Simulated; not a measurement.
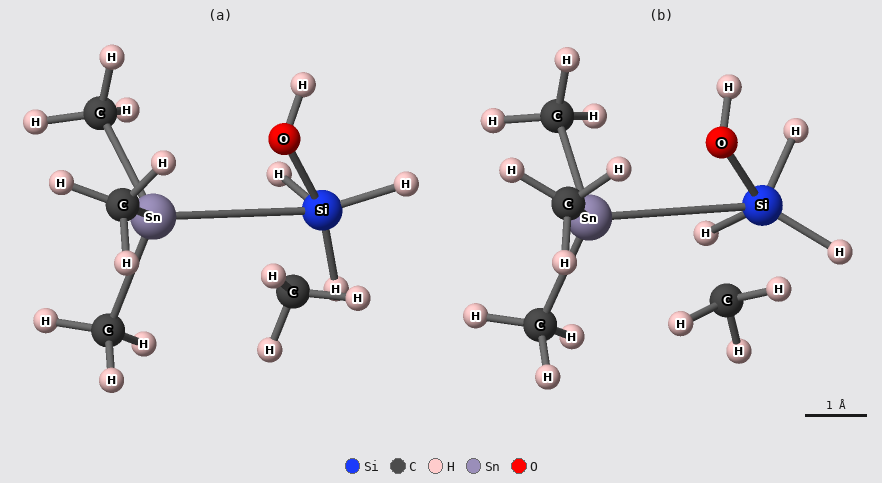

The structure of C4H16OSiSn before (left) and after (right) a constrained relaxation, at one scale.

A ball-and-stick model, seen at a tilt.

The reaction that was planned forms Si1–O7, C2–Sn6 and breaks Si1–C2, Sn6–O7 (atoms numbered from 1 in input order).

These are results of RKS PBE0-D4/def2-SVP, not measurements. Set-up: held fixed: the distance between atoms 1 (Si) and 7 (O), the distance between atoms 2 (C) and 6 (Sn), the distance between atoms 1 (Si) and 2 (C), the distance between atoms 6 (Sn) and 7 (O), counting from 1; force threshold 0.04 eV/Å; at most 150 steps.

Question: Summarise the run.

Answer: The largest moves after the best rigid fit, 1.46 Å, are those of H atoms. Largest moves by element: H 1.46 Å, C 0.27 Å, O 0.20 Å, Si 0.11 Å, Sn 0.11 Å. Near-neighbour distances that change, for instance: H–Sn 2.655 → 2.493 Å, C–Sn 2.236 → 2.138 Å, H–Si 1.466 → 1.548 Å, Si–Sn 3.038 → 3.107 Å. Bond angles that change, for instance: H–Si–O 161.7° → 129.1°, H–Si–Sn 107.3° → 139.0°, H–Si–Sn 149.0° → 124.3°. After 16 accepted moves (17 points after the start) the energy has fallen by 0.566 eV. Largest force component left free by the constraints: 1.3 eV/Å at the start, 0.034 eV/Å at the end. The line search rejected the trial step at point 15 of the run, counted from 0. The run took about 80 s of wall time on a shared GPU.

Hardware: one NVIDIA H100 GPU, with 5 threads of AMD EPYC 7R13. The host and GPU were shared with other jobs. The program was a development build.
